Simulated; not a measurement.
**GaH2F (SMILES [H][Ga]([H])[F]) at 3 levels**

Aim: a comparison of 3 runs (B2PLYP/STO-3G, SVWN5/STO-3G, wB97X/STO-3G) of GaH2F. 

The results are computed with an electronic-structure code.

84 further runs of the same task are left out: 38 that didn't finish, 46 set aside as unsound or not needed.

### 1 The molecule

The species is GaH2F (4 atoms), meant as a singlet with charge 0. As SMILES, `[H][Ga]([H])[F]`. The H3–Ga1 distance was set to 3.086 Å, away from the relaxed value. At this shape a bond of the SMILES string is far longer than usual.

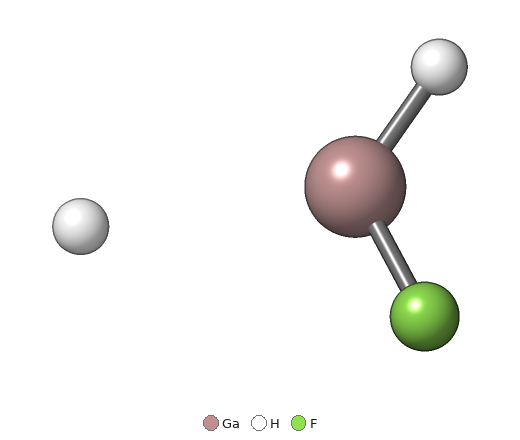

The structure, seen from a chosen angle (gallium pink, hydrogen white, fluorine green).

### 2 The energy at B2PLYP/STO-3G (run 1)

job.yaml

```yaml
crystal:
  periodic: [false, false, false]
  atoms:
    - {symbol: Ga, position_ang: [0.899907, -1.203025, 0.020559]}
    - {symbol: H, position_ang: [2.435577, -1.348245, 0.033639]}
    - {symbol: H, position_ang: [-0.797470, 1.373580, -0.018980]}
    - {symbol: F, position_ang: [0.008007, -2.687165, 0.024079]}
basis:
  gaussian:
    orbitals: STO-3G
hamiltonian:
  xc: {name: B2PLYP}
correlation:
  frozen_orbitals: {F: 1, Ga: 9, H: 0}
accuracy: high
```

On the command line:

```bash
$ dft run job.yaml --threads 1 --pin off --max-ram 2610MiB --events-out events.jsonl --progress --plain --runs-dir runs
```

Output:

```text
Warning: RAYON_NUM_THREADS=1 ignored (pool sized by the plan → 1); use --threads N
Functional definition: B2PLYP
  name "B2PLYP"
  parameter a = 0.53
  parameter c = 0.27
  exchange = (1 - a)*b88_x + a*exact_x
  correlation = (1 - c)*lyp_c + c*(mp2_os + mp2_ss)
352 factors; integrals over basis functions are off by at most 6.0e-9 eV
mean field evaluation 1: about -54231.8397 eV, gradient 2.4e2 eV
mean field evaluation 2: about -54231.9370 eV, gradient 2.4e2 eV
mean field evaluation 4: about -54430.9590 eV, gradient 5.0e1 eV
mean field evaluation 8: about -54451.4601 eV, gradient 5.9e0 eV
mean field evaluation 16: about -54450.4695 eV, gradient 2.1e1 eV
mean field evaluation 32: about -54440.6914 eV, gradient 5.1e1 eV
mean field evaluation 64: about -54414.4329 eV, gradient 3.7e1 eV
mean field -54452.10254393 eV, -2001.0778595285 hartree, gradient 2.5e-8 eV, S^2 0.000000; 2 other end points of the search recorded, 0 dependent functions left out; unrestricted orbitals would lower it
10 core orbitals not correlated: weight in the atoms' cores, before any rotation towards them, 1.000 or more for the frozen orbitals, at most 0.000 for the correlated occupied ones
reference -54452.10256137 eV, -2001.0778601694 hartree; 11, 11 occupied and 4, 4 virtual orbitals, 352 factors
second order -9.05553083 eV of doubles, -0.00000000 eV of singles
Total energy: -54454.54755469 eV, -2001.1677120168 hartree
```

Wall time 3.6 s (1 thread of Arm Neoverse V1, shared host); peak memory 0.096 GiB.

### 3 A single-point energy at SVWN5/STO-3G (run 2)

molecule.yaml

```yaml
basis:
  gaussian: {orbitals: STO-3G}
crystal:
  periodic: [false, false, false]
  atoms:
    - symbol: Ga
      position_ang: [0.899907, -1.203025, 0.020559]
    - symbol: H
      position_ang: [2.435577, -1.348245, 0.033639]
    - symbol: H
      position_ang: [-0.797470, 1.373580, -0.018980]
    - symbol: F
      position_ang: [0.008007, -2.687165, 0.024079]
magnetization: {spin_polarized: false, initial_magnetization: 0}
hamiltonian: {xc: {name: SVWN5}}
accuracy: high
```

On the command line:

```bash
$ dft run molecule.yaml --threads 1 --pin off --max-ram 2610MiB --events-out events.jsonl --progress --plain --runs-dir runs
```

Output:

```text
Warning: RAYON_NUM_THREADS=1 ignored (pool sized by the plan → 1); use --threads N
Functional definition: SVWN5
  name "SVWN5"
  exchange = slater_x
  correlation = vwn5_c
352 factors; integrals over basis functions are off by at most 6.0e-9 eV
mean field evaluation 1: about -53739.8537 eV, gradient 2.1e2 eV
mean field evaluation 2: about -54094.3593 eV, gradient 1.9e2 eV
mean field evaluation 4: about -54202.5261 eV, gradient 1.9e2 eV
mean field evaluation 8: about -54250.0506 eV, gradient 1.7e2 eV
mean field evaluation 16: about -54361.4608 eV, gradient 2.4e-1 eV
mean field evaluation 32: about -54324.6052 eV, gradient 5.9e1 eV
mean field evaluation 64: about -54349.9436 eV, gradient 4.9e1 eV
mean field evaluation 96: about -54361.3696 eV, gradient 3.0e0 eV
mean field -54361.44641966 eV, -1997.7463084108 hartree, gradient 2.4e-8 eV, S^2 0.000000; 7 other end points of the search recorded, 0 dependent functions left out
reference -54361.44642150 eV, -1997.7463084782 hartree; 21, 21 occupied and 4, 4 virtual orbitals, 352 factors
Total energy: -54361.44642150 eV, -1997.7463084782 hartree
```

It took 1.9 s on 1 thread of Arm Neoverse V1, shared host.

### 4 A single-point energy at wB97X/STO-3G (run 3)

job.yaml: that of step 2 with these lines changed.

```diff
@@ -8,8 +8,5 @@
 basis:
-  gaussian:
-    orbitals: STO-3G
-hamiltonian:
-  xc: {name: B2PLYP}
-correlation:
-  frozen_orbitals: {F: 1, Ga: 9, H: 0}
+  gaussian: {orbitals: STO-3G}
 accuracy: high
+hamiltonian: {xc: {name: wB97X}}
+total_charge: 0
```

On the command line:

```bash
$ dft run job.yaml --threads 1 --pin off --max-ram 2610MiB --events-out events.jsonl --progress --plain --runs-dir runs
```

Output (excerpt; [...] marks lines left out):

```text
Warning: RAYON_NUM_THREADS=1 ignored (pool sized by the plan → 1); use --threads N
Functional definition: wB97X
  name "wB97X"
[...]
      + exact_x_lr(omega)
[...]
      + integral(e_c_pw_opposite_spin*poly(b97_u_opposite, 1, cos1, cos2, cos3, cos4))
352 factors; integrals over basis functions are off by at most 6.0e-9 eV
118 factors; integrals over basis functions are off by at most 8.6e-10 eV
[...]
mean field -54466.93834799 eV, -2001.6230652720 hartree, gradient 5.3e-8 eV, S^2 0.000000; 6 other end points of the search recorded, 0 dependent functions left out
reference -54466.93834622 eV, -2001.6230652069 hartree; 21, 21 occupied and 4, 4 virtual orbitals, 352 factors
Total energy: -54466.93834622 eV, -2001.6230652069 hartree
```

Wall time 8.1 s (1 thread of Arm Neoverse V1, shared host); peak memory 0.22 GiB.

### 5 The series

```csv
run,level,frozen core orbitals,energy (Eh),wall time
1,B2PLYP/STO-3G,10,-2001.167712,3.6 s
2,SVWN5/STO-3G,–,-1997.746308,1.9 s
3,wB97X/STO-3G,–,-2001.623065,8.1 s
```

### 6 Outcome

| quantity | value |
| --- | --- |
| run 3: total energy | -2001.62307 Eh |

**Reading.** Totals of different functionals can't be ranked against each other. In run 1 the log says that unrestricted orbitals would lower the reference, so the values rest on an unstable closed-shell determinant (other closed-shell runs at this shape may share the fault). In runs 1, 2, 3 the basis is minimal, so the values are rough. All runs together took 14 s, the longest 8.1 s.
